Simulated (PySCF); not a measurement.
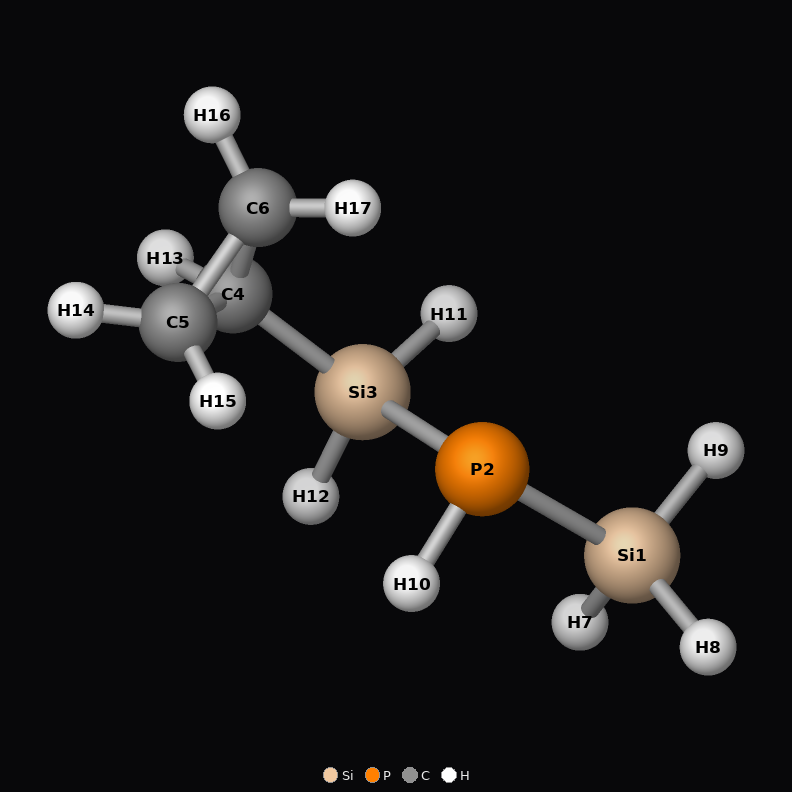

The computed structure is the end point of a PBE0-D3(BJ)/def2-SVP optimisation. No frequency run is at hand to confirm it as a minimum. Properties computed with B3LYP/pcJ-1 indirect spin-spin coupling, non-relativistic, gas phase (PySCF 2.14.0). Isotopes: 13C, 1H, 31P, 29Si.

Give the spin–spin coupling constants of these pairs, with the number of bonds between them: P2/H10, Si3/H12, Si3/H11, Si1/Si3, P2/H7, P2/C4, Si3/H13, Si3/C5, Si1/H12, Si1/C4, P2/C5, P2/C6, Si3/H17.

| pair | bonds apart | J (Hz) |
| --- | --- | --- |
| P2, H10 | 1 | 157.1 |
| Si3, H12 | 1 | −217.7 |
| Si3, H11 | 1 | −209.9 |
| Si1, Si3 | 2 | −2.6 |
| P2, H7 | 2 | −1.3 |
| P2, C4 | 2 | 14.5 |
| Si3, H13 | 2 | −4.7 |
| Si3, C5 | 2 | 2.0 |
| Si1, H12 | 3 | −1.9 |
| Si1, C4 | 3 | −4.9 |
| P2, C5 | 3 | 5.5 |
| P2, C6 | 3 | 10.2 |
| Si3, H17 | 3 | −10.1 |

The B3LYP/pcJ-1 indirect spin-spin coupling run behind this (17 atoms in its input) took 93 s of wall time on one thread (processor not recorded).
